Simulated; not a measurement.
## Single-point calculation of MgO

- system: MgO (Pm-3m, 2 atoms in the cell)
- method: DFT, r2SCAN, plane waves, PAW, spin-orbit coupling

The structure was built on a prototype by a generator. The geometry comes from this level: r2SCAN.

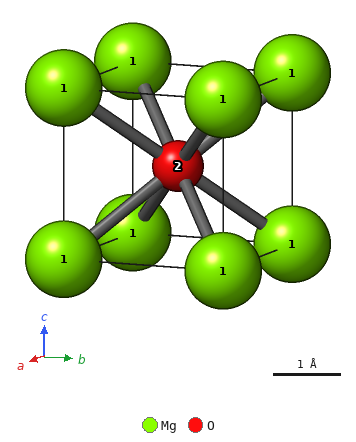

The structure as given in the input (ball-and-stick view of the cell of the calculation, seen slightly off an axis; atoms are numbered from 1 in the order of the input).

**Input**
```yaml
crystal:
  lattice:
    - [2.6233491278, 0.0, 0.0]
    - [0.0, 2.6233491278, 0.0]
    - [0.0, 0.0, 2.6233491278]
  atoms:
    - { symbol: Mg, position: [0.0, 0.0, 0.0] }
    - { symbol: O, position: [0.5, 0.5, 0.5] }
kpoints:
  mp_grid: { grid: [6, 6, 6] }
hamiltonian:
  xc: r2scan
scf:
  occupations: { method: fixed }
  n_extra_bands: 4
output:
  forces: true
  stress: true
  eigenvalues: true
magnetization:
  spin_orbit: true
```

Hardware: 4 threads of Intel Xeon @ 2.50GHz (Skylake/Cascade Lake), 189 GiB of memory available, shared host.

Launched with:
```bash
dft run input.yaml --threads 4 --pin off --max-ram 3686MiB --backend cpu --events-out ev --progress --plain --runs-dir out
```

**The program's output**
```
Error: inconsistent input (magnetization.spin_orbit, magnetization.noncollinear): true requires noncollinear: true — spin–orbit coupling acts on 2-spinor wavefunctions; set both flags
```

**What the run reported**

```json
{"quantity": "outcome", "value": "refused by the program"}
{"quantity": "space group (tolerance 0.01 Å)", "value": "Pm-3m (221)"}
```

**Diagnosis**

Some settings of this run were drawn to be unusual or wrong. The program refused the input: “inconsistent input (magnetization.spin_orbit, magnetization.noncollinear): true requires noncollinear: true — spin–orbit coupling acts on 2-spinor wavefunctions; set both flags”

Cost: the run behind this (2 atoms in its input) lasted 0.07 s of wall time on 4 threads of Intel Xeon at 2.5 GHz (Skylake/Cascade Lake). The machine was shared with other jobs. The program was a development build.
